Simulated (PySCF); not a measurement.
System: C5H12FOPSi.

```xyz
21

C     3.1059   -0.0956    0.0820
P     1.4459    0.1512   -0.6053
O     1.3804    0.2156   -2.1026
C     0.7891    1.6638    0.1923
C    -0.6392    1.9429   -0.2985
Si   -1.8032    0.5525    0.1772
F    -3.2551    0.7684   -0.5317
C    -1.0366   -1.0588   -0.3986
C     0.4131   -1.1924    0.0909
H     3.5046   -1.0476   -0.2969
H     3.0999   -0.1108    1.1817
H     3.7574    0.7156   -0.2736
H     0.8392    1.5515    1.2897
H     1.4709    2.4870   -0.0781
H    -0.6271    2.0082   -1.4000
H    -1.0044    2.9106    0.0811
H    -2.0374    0.5338    1.6536
H    -1.0380   -1.0552   -1.5021
H    -1.6419   -1.9210   -0.0757
H     0.8602   -2.1434   -0.2444
H     0.4842   -1.1740    1.1925
```

Geometry: PBE0-D3(BJ)/def2-SVP.

Method: PySCF 2.14.0, PBE0/pcSseg-1, SCF density, gas phase, non-relativistic.

What will maps of the electron density and electron localisation function show?

Answer. P–O (1.50 Å): ρ at the midpoint is about 1.8 e/Å³; the ELF peaks at about 0.80 between the atoms (a short, strongly polar bond).
Si–F (1.63 Å): the density is about 1 e/Å³ at the midpoint; the ELF peaks at about 0.85 in the valence shell of F, 0.6 Å from its nucleus, and is about 0.50 at the midpoint.
C–P (1.81 Å): ρ is about 1.2 e/Å³ halfway; the ELF peaks at about 0.95 between the atoms, as expected for a covalent bond.
C–H (1.10 Å): the density is about 1.9 e/Å³ at the midpoint; the ELF climbs to about 1 towards the hydrogen, as it does in any bond to H: an ordinary covalent bond to hydrogen.

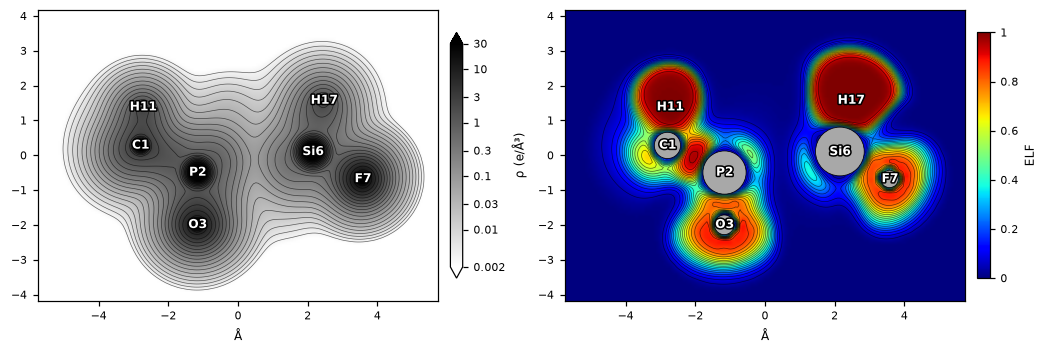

Computed electron density and electron localisation function on the plane of atoms C1, P2 and O3, in this order. Grey discs cover the atomic cores in the ELF map. 

Timing: the PBE0/pcSseg-1 NMR shielding run behind this (21 atoms in its input) needed 58 s of wall time on one thread of Arm Neoverse V2, with a peak memory of 1.1 GiB. The host was shared with other jobs.
